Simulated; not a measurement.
## Electronic structure of F$_{2}$GeH$_{5}$NSi in real space

```yaml
atoms:
  - { symbol: F, position_ang: [2.0462, -2.6491, -0.0265] }
  - { symbol: F, position_ang: [0.0343, -3.4402, -1.4284] }
  - { symbol: Ge, position_ang: [-0.6348, -0.3757, -2.1798] }
  - { symbol: N, position_ang: [-0.1142, -0.9791, -0.5041] }
  - { symbol: Si, position_ang: [0.4382, -2.5415, -0.1459] }
  - { symbol: H, position_ang: [-0.1073, -3.1299, 1.0935] }
  - { symbol: H, position_ang: [-0.1248, -0.2786, 0.2301] }
  - { symbol: H, position_ang: [-0.7908, 1.1470, -2.0353] }
  - { symbol: H, position_ang: [-1.9730, -1.0181, -2.5792] }
  - { symbol: H, position_ang: [0.4478, -0.7199, -3.2132] }
```

Geometry: PBE0-D3(BJ)/def2-SVP.

These are results of an electronic-structure code, isolated molecule in a Gaussian basis; Kohn-Sham density functional theory, functional PBE0, not measurements.

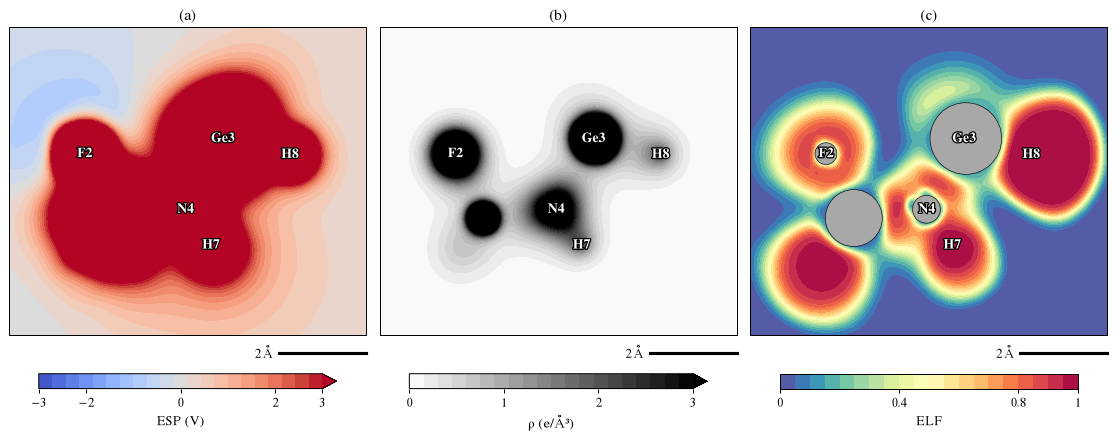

Figure 1. (a) electrostatic potential; (b) total electron density; (c) electron localisation function on the plane of atoms N4, Ge3 and H8. Grey discs cover the atomic cores in the ELF map.

Describe what can be read from this map.

The section cuts through F, Ge, N and H sites.
Ge–N (1.86 Å): the density is about 0.92 e/Å³ at the midpoint; the ELF peaks at about 0.85 in the valence shell of N, 0.6 Å from its nucleus, and is about 0.50 at the midpoint.
N–H (1.01 Å): ρ at the midpoint is about 2.8 e/Å³; the ELF climbs to about 1 towards the hydrogen, as it does in any bond to H: an ordinary covalent bond to hydrogen.
Ge–H (1.54 Å): ρ is about 1.1 e/Å³ halfway; the ELF climbs to about 1 towards the hydrogen.
The ELF also peaks beside F2, away from the bonds: lone-pair regions.
In this plane, outside the dense part of the molecule, the potential is most negative (−1.0 V) near F2.

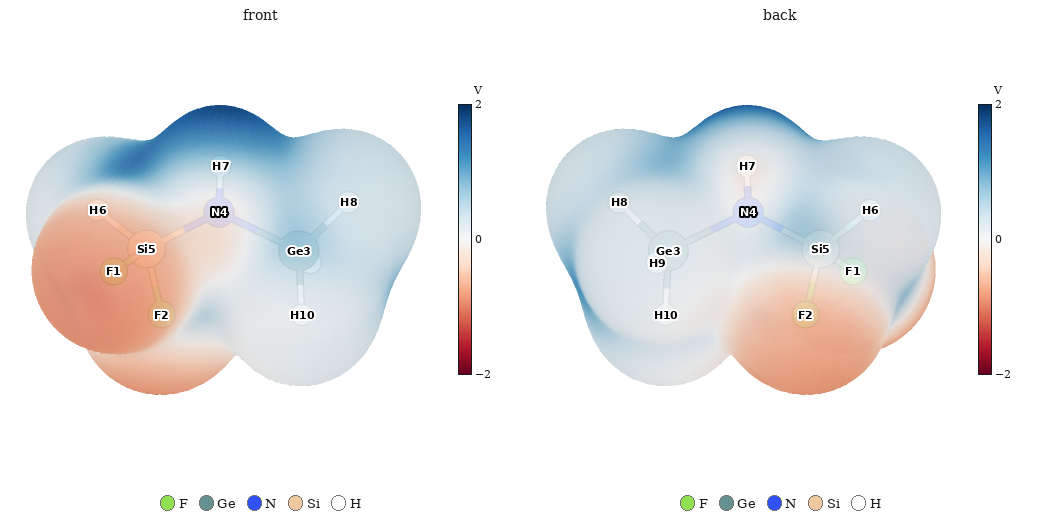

Figure 2. The molecular electrostatic potential painted on the density surface at 0.001 e/bohr³, seen from the front and from behind; red is negative and blue positive.

Where is the surface potential most negative and most positive?

The most negative region (about −1.0 V) lies over F1, the most positive (about +1.8 V) over H7.

How polar is the molecule by this calculation?

Its dipole moment is 2.61 D.

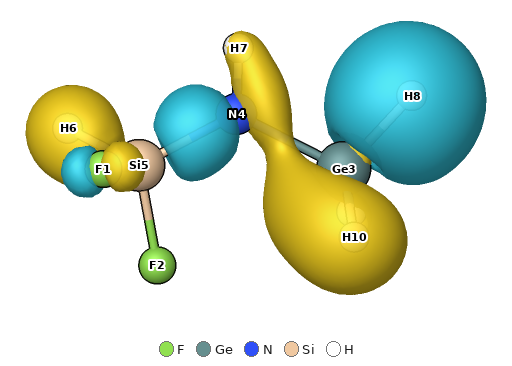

Figure 3. The HOMO−1 at ±0.1 Å⁻³ᐟ² (yellow and cyan are the two phases), seen across its widest extent.

Where does this orbital lie, and at what energy?

By Hirshfeld shares it lies mainly on Ge3 (about 35 %), H8 (about 30 %), H10 (about 10 %) and N4 (about 10 %). Its energy is −9.78 eV.

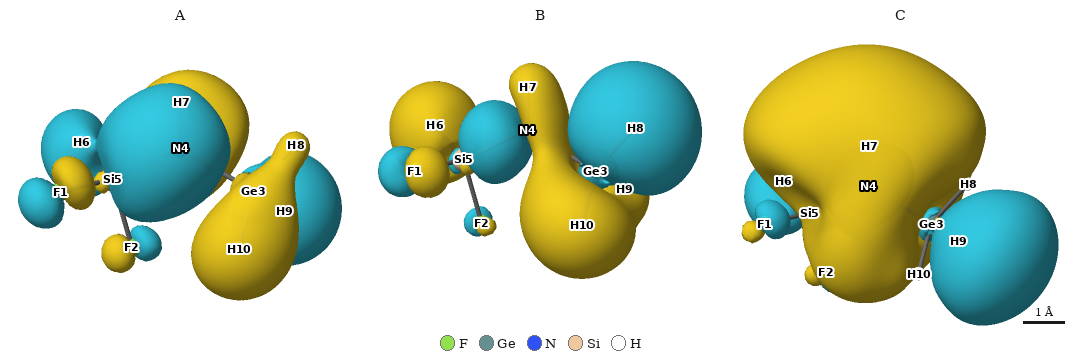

Figure 4. Three frontier orbitals at ±0.05 Å⁻³ᐟ² (yellow and cyan are the two phases), in no order.

Which picture is the HOMO−1, the HOMO and the LUMO?

B is the HOMO−1 (−9.78 eV). It lies mainly on Ge3 (about 35 %), H8 (about 30 %), H10 (about 10 %) and N4 (about 10 %). A is the HOMO (−8.04 eV). It lies mainly on N4 (about 55 %), Ge3 (about 10 %) and H9 (about 10 %). C is the LUMO (−0.23 eV). It lies mainly on Ge3 (about 35 %), H7 (about 20 %), Si5 (about 15 %) and N4 (about 10 %).

What is the HOMO–LUMO gap?

7.81 eV between the orbital energies.

Timing: the run behind this (10 atoms in its input) took 13 s (wall time) on 2 threads of Intel Xeon Platinum 8259CL (Skylake/Cascade Lake). Command: `dft run input.yaml --threads 2 --pin off --max-ram 4350MiB --events-out events.jsonl --progress --plain --runs-dir runs`. The host was shared, so the time is rough. The program was a development build.
